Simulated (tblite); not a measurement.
**Run report: C₆H₉ClOSi, geometry relaxation**

- system: C₆H₉ClOSi
- method: GFN2-xTB geometry optimisation, gas phase (tblite 0.8.0)

It belongs to a series of runs on one base structure; here: CH2 replaced by C=O.

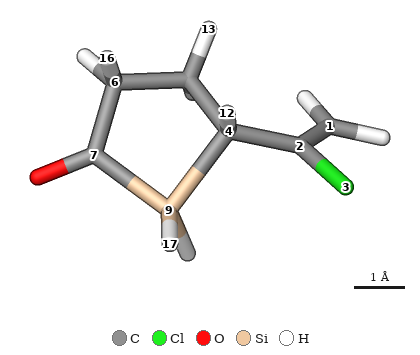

Figure 1. The structure as given in the input (stick view, seen at a tilt; atoms are numbered from 1 in the order of the input).

### Input file
```
{"job": {"kind": "relax", "xc": "GFN2-xTB", "basis": "xTB"}, "charge": 0, "multiplicity": 1}
C     -2.701500    -0.152900     0.187300
C     -1.794100     0.638200    -0.398200
Cl    -2.330200     1.839800    -1.510300
C     -0.308100     0.659400    -0.119000
C      0.204400    -0.176100     1.113200
C      1.736900    -0.256300     1.055300
C      2.148800    -0.607300    -0.359200
O      3.206200    -1.088100    -0.732100
Si     0.798300    -0.095800    -1.594200
H     -3.767800    -0.060400    -0.058800
H     -2.461000    -0.904900     0.923800
H      0.032000     1.684300     0.018500
H     -0.128200     0.282100     2.057200
H     -0.190600    -1.197800     1.078200
H      2.101400    -1.014500     1.750100
H      2.189000     0.709000     1.332600
H      1.171100     0.999700    -2.536300
H      0.084900    -1.252100    -2.219700
```

The first line tells a small driver script what to run in tblite; the rest is the geometry in Å.

Launch command:
```bash
OMP_NUM_THREADS=1 python <driver script> task.json out
```

### Output
```
step      E/eV     max force
  0    -754.56655    1.588
  1    -754.66620    1.209
  2    -754.73138    0.735
  3    -754.75483    0.421
  4    -754.76932    0.253
  5    -754.77558    0.283
  6    -754.78038    0.166
  7    -754.78421    0.134
  8    -754.78692    0.129
  9    -754.78831    0.085
 10    -754.78933    0.070
 11    -754.79026    0.068
 12    -754.79109    0.072
 13    -754.79162    0.044
 14    -754.79193    0.041
 15    -754.79222    0.042
 16    -754.79262    0.054
 17    -754.79313    0.059
 18    -754.79360    0.042
 19    -754.79393    0.040
 20    -754.79418    0.044
 21    -754.79445    0.043
 22    -754.79474    0.037
 23    -754.79501    0.039
 24    -754.79526    0.039
 25    -754.79553    0.047
 26    -754.79587    0.053
 27    -754.79624    0.048
 28    -754.79656    0.038
 29    -754.79679    0.032
 30    -754.79699    0.031
 31    -754.79717    0.028
 32    -754.79734    0.026
 33    -754.79749    0.026
 34    -754.79765    0.033
 35    -754.79785    0.034
 36    -754.79806    0.035
 37    -754.79824    0.037
 38    -754.79839    0.037
 39    -754.79857    0.036
 40    -754.79883    0.047
 41    -754.79918    0.051
 42    -754.79952    0.050
 43    -754.79978    0.042
 44    -754.80000    0.037
 45    -754.80026    0.040
 46    -754.80057    0.042
 47    -754.80089    0.038
 48    -754.80122    0.047
 49    -754.80159    0.052
 50    -754.80201    0.051
 51    -754.80243    0.048
 52    -754.80281    0.049
 53    -754.80317    0.043
 54    -754.80353    0.045
 55    -754.80383    0.043
 56    -754.80397    0.038
 57    -754.80415    0.032
 58    -754.80426    0.028
 59    -754.80445    0.026
 60    -754.80462    0.025
 61    -754.80475    0.019
 62    -754.80483    0.017
 63    -754.80491    0.021
 64    -754.80500    0.021
 65    -754.80511    0.028
 66    -754.80519    0.026
 67    -754.80525    0.020
 68    -754.80531    0.018
 69    -754.80539    0.020
 70    -754.80547    0.022
 71    -754.80553    0.019
 72    -754.80558    0.017
 73    -754.80562    0.018
 74    -754.80567    0.017
 75    -754.80570    0.013
 76    -754.80573    0.009
```

### Trajectory as extended XYZ (Å, eV, eV/Å), 12 of the 77 frames kept, from step=0 to step=76
```
18
Properties=species:S:1:pos:R:3:forces:R:3 step=0 energy=-754.56655
C    -2.7015   -0.1529    0.1873   -0.1880   0.4440  -0.4600
C    -1.7941    0.6382   -0.3982    0.3380  -0.6440   1.3170
Cl   -2.3302    1.8398   -1.5103    0.1230   0.0630  -0.1840
C    -0.3081    0.6594   -0.1190    0.2950  -1.1260  -0.3050
C     0.2044   -0.1761    1.1132   -0.3940   0.4760  -0.4380
C     1.7369   -0.2563    1.0553   -0.0780  -0.1360   0.0080
C     2.1488   -0.6073   -0.3592    0.8560  -0.0920  -0.5350
O     3.2062   -1.0881   -0.7321   -0.5860   0.2520   0.8610
Si    0.7983   -0.0958   -1.5942   -1.4470   0.6300  -0.1790
H    -3.7678   -0.0604   -0.0588    0.6860  -0.0790   0.0900
H    -2.4610   -0.9049    0.9238    0.1150   0.2020  -0.2040
H     0.0320    1.6843    0.0185   -0.1940   0.1510   0.0290
H    -0.1282    0.2821    2.0572    0.0960  -0.1120  -0.2860
H    -0.1906   -1.1978    1.0782   -0.0250   0.2310  -0.0880
H     2.1014   -1.0145    1.7501    0.1190   0.0740   0.0610
H     2.1890    0.7090    1.3326   -0.0690  -0.2590  -0.1900
H     1.1711    0.9997   -2.5363   -0.0290  -0.5240   0.2950
H     0.0849   -1.2521   -2.2197    0.3830   0.4470   0.2070
18
Properties=species:S:1:pos:R:3:forces:R:3 step=7 energy=-754.78421
C    -2.6948   -0.1503    0.1943    0.0170  -0.0530   0.0780
C    -1.7723    0.6320   -0.3367    0.0670  -0.0960   0.0650
Cl   -2.2769    1.8198   -1.5038    0.0830   0.0620  -0.0750
C    -0.3032    0.6284   -0.1154    0.0680   0.0890  -0.0620
C     0.1976   -0.1734    1.0934   -0.0760  -0.0070   0.0140
C     1.7205   -0.2668    1.0381   -0.0940   0.0220   0.0620
C     2.1407   -0.5824   -0.3805    0.0790  -0.0900   0.0260
O     3.1994   -1.0841   -0.6677   -0.0200   0.0230  -0.0350
Si    0.7277   -0.0588   -1.5857   -0.0030  -0.0010  -0.0640
H    -3.7325   -0.0554   -0.0682   -0.0120  -0.0190  -0.0010
H    -2.4445   -0.9031    0.9186    0.0040   0.0020   0.0110
H     0.0026    1.6731    0.0152   -0.0100   0.0130   0.0560
H    -0.1273    0.2890    2.0247   -0.0350   0.0120   0.0660
H    -0.2082   -1.1850    1.0595   -0.0470  -0.0130  -0.0150
H     2.1085   -1.0059    1.7403    0.0260  -0.0420  -0.0320
H     2.1802    0.6890    1.3013   -0.0230   0.0760  -0.0540
H     1.1658    0.9636   -2.5268   -0.0190   0.0080  -0.0390
H     0.1079   -1.2233   -2.2123   -0.0050   0.0150  -0.0020
18
Properties=species:S:1:pos:R:3:forces:R:3 step=14 energy=-754.79193
C    -2.6846   -0.1532    0.2024    0.0010  -0.0110  -0.0040
C    -1.7603    0.6244   -0.3339   -0.0010   0.0010   0.0140
Cl   -2.2419    1.8157   -1.5125   -0.0100  -0.0080  -0.0390
C    -0.2936    0.6343   -0.1118   -0.0070   0.0110   0.0060
C     0.1898   -0.1738    1.0979   -0.0170  -0.0240  -0.0080
C     1.7117   -0.2693    1.0392   -0.0190   0.0000   0.0050
C     2.1364   -0.5897   -0.3801    0.0130   0.0110   0.0130
O     3.1994   -1.0819   -0.6654   -0.0160  -0.0080  -0.0150
Si    0.7293   -0.0540   -1.5906    0.0030   0.0070   0.0110
H    -3.7223   -0.0637   -0.0645    0.0060   0.0020  -0.0110
H    -2.4412   -0.9057    0.9296    0.0290   0.0280   0.0060
H     0.0003    1.6803    0.0330    0.0200  -0.0010   0.0100
H    -0.1415    0.2860    2.0310    0.0220  -0.0100  -0.0060
H    -0.2270   -1.1803    1.0535   -0.0040  -0.0340   0.0000
H     2.1121   -1.0075    1.7356    0.0050   0.0300   0.0150
H     2.1618    0.6983    1.2817    0.0030  -0.0110   0.0020
H     1.1587    0.9637   -2.5420   -0.0130  -0.0010  -0.0060
H     0.1041   -1.2174   -2.2148   -0.0130   0.0200   0.0050
18
Properties=species:S:1:pos:R:3:forces:R:3 step=21 energy=-754.79445
C    -2.6764   -0.1508    0.2014   -0.0130   0.0200   0.0060
C    -1.7559    0.6295   -0.3375   -0.0090  -0.0230   0.0100
Cl   -2.2326    1.8000   -1.5382    0.0000  -0.0090  -0.0170
C    -0.2910    0.6380   -0.1063   -0.0160  -0.0170   0.0330
C     0.1849   -0.1848    1.0978    0.0180   0.0090   0.0040
C     1.7077   -0.2723    1.0404    0.0100   0.0040  -0.0100
C     2.1338   -0.5908   -0.3799   -0.0060   0.0070   0.0190
O     3.1934   -1.0870   -0.6702   -0.0060  -0.0080   0.0100
Si    0.7277   -0.0441   -1.5884    0.0130  -0.0120   0.0150
H    -3.7147   -0.0725   -0.0690    0.0290  -0.0110  -0.0020
H    -2.4235   -0.8878    0.9417   -0.0120   0.0300  -0.0080
H     0.0102    1.6795    0.0518   -0.0090   0.0130   0.0000
H    -0.1408    0.2712    2.0350   -0.0120  -0.0190  -0.0100
H    -0.2340   -1.1917    1.0492    0.0350   0.0180  -0.0180
H     2.1159   -0.9960    1.7479   -0.0060   0.0010  -0.0280
H     2.1484    0.7020    1.2754   -0.0050  -0.0100  -0.0040
H     1.1462    0.9649   -2.5521    0.0070   0.0230   0.0020
H     0.0917   -1.2011   -2.2108   -0.0190  -0.0140  -0.0020
18
Properties=species:S:1:pos:R:3:forces:R:3 step=28 energy=-754.79656
C    -2.6736   -0.1405    0.2059   -0.0030  -0.0150  -0.0010
C    -1.7514    0.6310   -0.3410   -0.0200  -0.0050  -0.0130
Cl   -2.2190    1.7711   -1.5746    0.0120  -0.0110  -0.0050
C    -0.2893    0.6434   -0.0975   -0.0140  -0.0070  -0.0060
C     0.1858   -0.1906    1.0976    0.0120  -0.0070  -0.0080
C     1.7076   -0.2682    1.0397    0.0330   0.0060  -0.0020
C     2.1319   -0.5900   -0.3788   -0.0200  -0.0260  -0.0190
O     3.1849   -1.1013   -0.6665    0.0060   0.0040  -0.0070
Si    0.7252   -0.0380   -1.5844   -0.0120   0.0140   0.0000
H    -3.7081   -0.0854   -0.0807    0.0040   0.0160   0.0050
H    -2.4173   -0.8561    0.9644   -0.0230  -0.0040   0.0270
H     0.0079    1.6848    0.0691    0.0020   0.0030  -0.0050
H    -0.1493    0.2439    2.0413    0.0020  -0.0040  -0.0110
H    -0.2155   -1.2026    1.0289   -0.0310   0.0000  -0.0100
H     2.1209   -0.9909    1.7433    0.0080  -0.0100   0.0190
H     2.1431    0.7077    1.2707    0.0180   0.0280   0.0180
H     1.1382    0.9765   -2.5461    0.0090   0.0010   0.0090
H     0.0692   -1.1887   -2.2031    0.0180   0.0160   0.0120
18
Properties=species:S:1:pos:R:3:forces:R:3 step=35 energy=-754.79785
C    -2.6756   -0.1386    0.2106   -0.0050   0.0160   0.0090
C    -1.7507    0.6248   -0.3429   -0.0050   0.0120  -0.0080
Cl   -2.2067    1.7445   -1.6010   -0.0010  -0.0320   0.0100
C    -0.2900    0.6454   -0.0930    0.0080   0.0020  -0.0250
C     0.1894   -0.1954    1.0941   -0.0120  -0.0010   0.0070
C     1.7125   -0.2654    1.0398    0.0020  -0.0130  -0.0070
C     2.1307   -0.5921   -0.3796    0.0010   0.0150  -0.0310
O     3.1789   -1.1099   -0.6731    0.0060   0.0000   0.0100
Si    0.7244   -0.0293   -1.5806    0.0090   0.0020  -0.0240
H    -3.7074   -0.0859   -0.0848   -0.0140   0.0070  -0.0010
H    -2.4296   -0.8356    0.9897   -0.0060  -0.0040   0.0080
H     0.0029    1.6872    0.0765   -0.0050   0.0100   0.0060
H    -0.1518    0.2259    2.0403    0.0030   0.0180   0.0280
H    -0.2133   -1.2057    1.0103    0.0040  -0.0230   0.0080
H     2.1278   -0.9860    1.7445    0.0020  -0.0160   0.0170
H     2.1458    0.7122    1.2722   -0.0090   0.0010  -0.0090
H     1.1413    0.9877   -2.5379    0.0070  -0.0040   0.0070
H     0.0628   -1.1775   -2.1965    0.0170   0.0110  -0.0060
18
Properties=species:S:1:pos:R:3:forces:R:3 step=41 energy=-754.79918
C    -2.6842   -0.1285    0.2241    0.0100  -0.0110  -0.0020
C    -1.7517    0.6154   -0.3432    0.0180  -0.0050   0.0050
Cl   -2.2007    1.6997   -1.6318   -0.0080   0.0110  -0.0250
C    -0.2906    0.6448   -0.0905    0.0040  -0.0050   0.0060
C     0.1908   -0.2024    1.0934   -0.0010   0.0060  -0.0090
C     1.7155   -0.2704    1.0368   -0.0340   0.0140   0.0100
C     2.1328   -0.5909   -0.3855    0.0150  -0.0130   0.0470
O     3.1775   -1.1159   -0.6786   -0.0030   0.0100  -0.0080
Si    0.7296   -0.0149   -1.5828    0.0040   0.0000   0.0260
H    -3.7121   -0.0771   -0.0857   -0.0120   0.0030   0.0140
H    -2.4511   -0.8123    1.0192    0.0060   0.0170   0.0080
H    -0.0070    1.6899    0.0854   -0.0090  -0.0410   0.0060
H    -0.1472    0.2157    2.0440    0.0050  -0.0190  -0.0240
H    -0.2099   -1.2143    1.0022    0.0030   0.0280   0.0270
H     2.1328   -0.9866    1.7475   -0.0090   0.0120  -0.0490
H     2.1411    0.7118    1.2663    0.0060  -0.0160  -0.0060
H     1.1551    1.0047   -2.5323   -0.0010   0.0090  -0.0010
H     0.0707   -1.1624   -2.2002    0.0050   0.0000  -0.0280
18
Properties=species:S:1:pos:R:3:forces:R:3 step=48 energy=-754.80122
C    -2.6948   -0.1134    0.2428   -0.0020   0.0100   0.0080
C    -1.7543    0.5989   -0.3512    0.0010  -0.0240   0.0030
Cl   -2.1924    1.6286   -1.6889    0.0120   0.0030  -0.0060
C    -0.2947    0.6350   -0.0900   -0.0030   0.0040   0.0330
C     0.1899   -0.2122    1.0918    0.0080  -0.0170   0.0130
C     1.7141   -0.2736    1.0316    0.0070  -0.0100   0.0090
C     2.1349   -0.5906   -0.3882    0.0150   0.0000   0.0010
O     3.1780   -1.1191   -0.6810    0.0100   0.0000  -0.0010
Si    0.7414    0.0029   -1.5826   -0.0370   0.0050  -0.0050
H    -3.7212   -0.0628   -0.0736   -0.0010  -0.0130   0.0140
H    -2.4745   -0.7607    1.0717    0.0200   0.0170  -0.0060
H    -0.0237    1.6786    0.1048    0.0070   0.0210  -0.0340
H    -0.1428    0.1994    2.0464   -0.0150   0.0250  -0.0200
H    -0.2085   -1.2243    1.0057   -0.0050  -0.0140  -0.0100
H     2.1369   -0.9913    1.7350    0.0000   0.0000   0.0190
H     2.1391    0.7094    1.2578   -0.0070  -0.0100   0.0210
H     1.1728    1.0337   -2.5160    0.0040   0.0320  -0.0020
H     0.0911   -1.1322   -2.2276   -0.0120  -0.0280  -0.0360
18
Properties=species:S:1:pos:R:3:forces:R:3 step=55 energy=-754.80383
C    -2.7068   -0.0896    0.2708    0.0230   0.0040   0.0110
C    -1.7570    0.5760   -0.3614   -0.0300  -0.0020  -0.0060
Cl   -2.1704    1.5366   -1.7584   -0.0110  -0.0200   0.0130
C    -0.2990    0.6199   -0.0912   -0.0100  -0.0060  -0.0140
C     0.1881   -0.2261    1.0902   -0.0020   0.0050   0.0030
C     1.7128   -0.2832    1.0312    0.0170  -0.0040  -0.0180
C     2.1362   -0.5904   -0.3911   -0.0190   0.0120  -0.0310
O     3.1797   -1.1167   -0.6865   -0.0030   0.0050   0.0130
Si    0.7461    0.0180   -1.5895    0.0210  -0.0130  -0.0060
H    -3.7347   -0.0559   -0.0457    0.0420   0.0020   0.0090
H    -2.4839   -0.6839    1.1383   -0.0070   0.0020  -0.0100
H    -0.0412    1.6668    0.1061    0.0220   0.0140  -0.0160
H    -0.1475    0.1917    2.0405   -0.0040   0.0030   0.0170
H    -0.2095   -1.2390    1.0071   -0.0060  -0.0020  -0.0140
H     2.1422   -1.0007    1.7311   -0.0280  -0.0200   0.0140
H     2.1341    0.6992    1.2660   -0.0060   0.0080   0.0010
H     1.1882    1.0838   -2.4827   -0.0110  -0.0130   0.0210
H     0.1140   -1.1003   -2.2865    0.0130   0.0250   0.0150
18
Properties=species:S:1:pos:R:3:forces:R:3 step=62 energy=-754.80483
C    -2.7047   -0.0814    0.2854   -0.0070  -0.0100  -0.0030
C    -1.7569    0.5685   -0.3647    0.0000   0.0080   0.0070
Cl   -2.1726    1.4995   -1.7796   -0.0130  -0.0070   0.0020
C    -0.2996    0.6157   -0.0959    0.0040   0.0070  -0.0070
C     0.1851   -0.2277    1.0881    0.0020   0.0040  -0.0080
C     1.7095   -0.2878    1.0301    0.0020  -0.0040   0.0000
C     2.1366   -0.5892   -0.3927   -0.0040  -0.0030  -0.0020
O     3.1819   -1.1123   -0.6875    0.0030   0.0000   0.0150
Si    0.7509    0.0214   -1.5914    0.0080   0.0010  -0.0130
H    -3.7314   -0.0519   -0.0312   -0.0090   0.0000  -0.0010
H    -2.4850   -0.6609    1.1628    0.0150   0.0020   0.0080
H    -0.0391    1.6637    0.0940   -0.0020   0.0070   0.0150
H    -0.1492    0.1911    2.0391   -0.0050  -0.0030  -0.0070
H    -0.2132   -1.2407    1.0045   -0.0120   0.0090  -0.0070
H     2.1298   -1.0108    1.7299    0.0050  -0.0050   0.0020
H     2.1302    0.6936    1.2704    0.0090  -0.0060   0.0040
H     1.1915    1.1019   -2.4650    0.0060   0.0060  -0.0090
H     0.1274   -1.0865   -2.3079   -0.0010  -0.0080   0.0050
18
Properties=species:S:1:pos:R:3:forces:R:3 step=69 energy=-754.80539
C    -2.7027   -0.0771    0.2954    0.0010   0.0010   0.0010
C    -1.7577    0.5650   -0.3665    0.0190   0.0050  -0.0050
Cl   -2.1815    1.4689   -1.7961    0.0020   0.0030   0.0010
C    -0.2995    0.6184   -0.0998    0.0120   0.0080  -0.0030
C     0.1828   -0.2280    1.0832   -0.0040   0.0000  -0.0070
C     1.7071   -0.2927    1.0293   -0.0100   0.0020   0.0080
C     2.1379   -0.5892   -0.3931    0.0040  -0.0060   0.0110
O     3.1846   -1.1125   -0.6822   -0.0010   0.0010  -0.0150
Si    0.7564    0.0279   -1.5951   -0.0020   0.0090   0.0140
H    -3.7294   -0.0530   -0.0209   -0.0180  -0.0080   0.0040
H    -2.4804   -0.6405    1.1825    0.0080   0.0000   0.0070
H    -0.0408    1.6662    0.0965   -0.0160  -0.0020  -0.0070
H    -0.1539    0.1881    2.0346    0.0010   0.0000  -0.0090
H    -0.2206   -1.2385    0.9937    0.0050  -0.0030   0.0040
H     2.1243   -1.0190    1.7282   -0.0060  -0.0050  -0.0100
H     2.1322    0.6857    1.2744   -0.0030   0.0000   0.0050
H     1.1979    1.1156   -2.4605    0.0040  -0.0090  -0.0060
H     0.1344   -1.0792   -2.3151    0.0050   0.0040   0.0060
18
Properties=species:S:1:pos:R:3:forces:R:3 step=76 energy=-754.80573
C    -2.7000   -0.0763    0.3000    0.0050  -0.0020   0.0030
C    -1.7582    0.5640   -0.3687   -0.0030   0.0030  -0.0030
Cl   -2.1884    1.4629   -1.7996    0.0070  -0.0030   0.0020
C    -0.2994    0.6218   -0.1034   -0.0060   0.0010  -0.0040
C     0.1809   -0.2263    1.0793   -0.0070   0.0040  -0.0010
C     1.7050   -0.2960    1.0300   -0.0070   0.0020   0.0020
C     2.1392   -0.5880   -0.3922    0.0010   0.0010   0.0030
O     3.1857   -1.1111   -0.6824   -0.0010   0.0010  -0.0020
Si    0.7606    0.0321   -1.5948   -0.0060   0.0040  -0.0030
H    -3.7292   -0.0584   -0.0106    0.0060   0.0000   0.0020
H    -2.4710   -0.6336    1.1897   -0.0020   0.0000  -0.0020
H    -0.0468    1.6709    0.0935    0.0000  -0.0070  -0.0010
H    -0.1578    0.1912    2.0292    0.0050  -0.0040   0.0070
H    -0.2245   -1.2359    0.9891    0.0040   0.0020   0.0010
H     2.1161   -1.0288    1.7256   -0.0010   0.0020  -0.0020
H     2.1326    0.6795    1.2816    0.0020  -0.0040   0.0060
H     1.2045    1.1150   -2.4639    0.0060   0.0030  -0.0060
H     0.1418   -1.0766   -2.3141   -0.0030  -0.0060  -0.0010
```

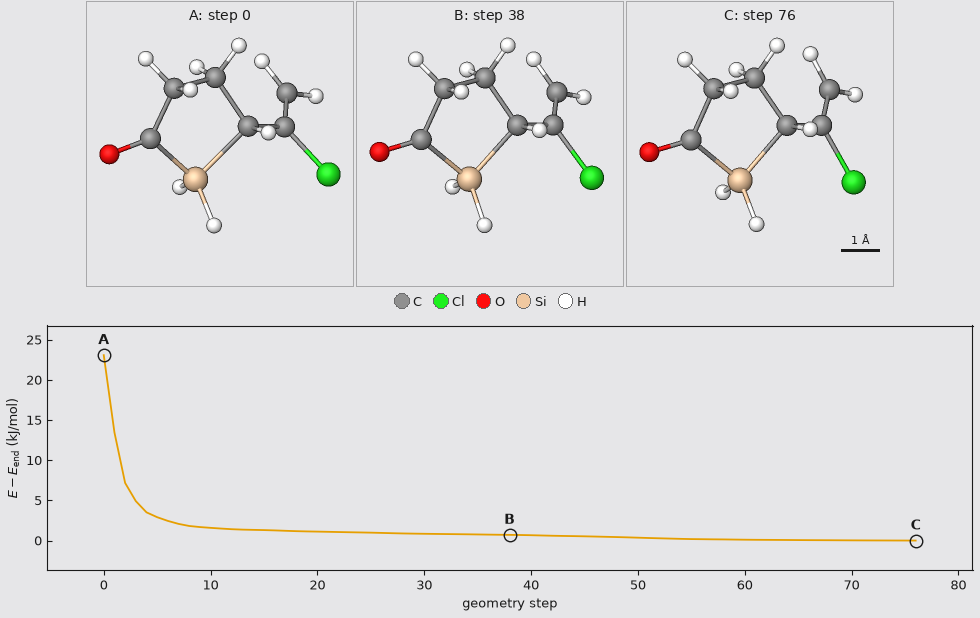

Figure 2. Frames of the relaxation (ball-and-stick view, seen at a tilt) above the curves, on which the letters mark them (steps are counted from 0).

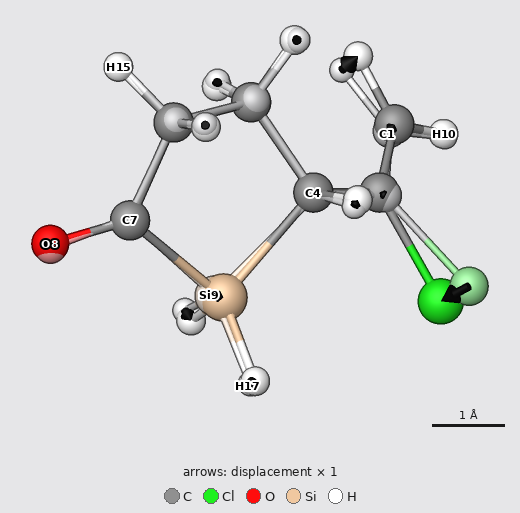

Figure 3. Start (faint) and end (solid) with the displacements as black arrows, at true length (ball-and-stick view, seen at a tilt). The two geometries are laid on each other by the best rigid fit. The atom that moves furthest after the best rigid fit is Cl3 (0.50 Å). By element the largest moves are Cl 0.50 Å, H 0.38 Å, C 0.14 Å, Si 0.13 Å, O 0.06 Å. Among the contacts that change: C4–Si9 1.993 → 1.922 Å, C4–C5 1.574 → 1.533 Å, Si9–H18 1.496 → 1.459 Å, Si9–H17 1.492 → 1.458 Å. Among the angles that change: O8–C7–Si9 121.6° → 127.5°, C4–Si9–H17 109.1° → 113.7°, C6–C7–O8 127.8° → 123.9°. After 76 geometry steps the energy has fallen by 23.1 kJ/mol. The largest force component goes from 1.4 to 0.007 eV/Å. (Atoms are counted from 1 in the order of the input.)

### Summary

| quantity | value |
| --- | --- |
| outcome | converged |
| total energy | −754.8057 eV |
| hardware | 1 CPU thread, shared host |
| wall time | 1.2 s |
| peak memory | 0.18 GiB |

Hardware: one thread of Arm Neoverse N1. The machine was shared with other jobs.
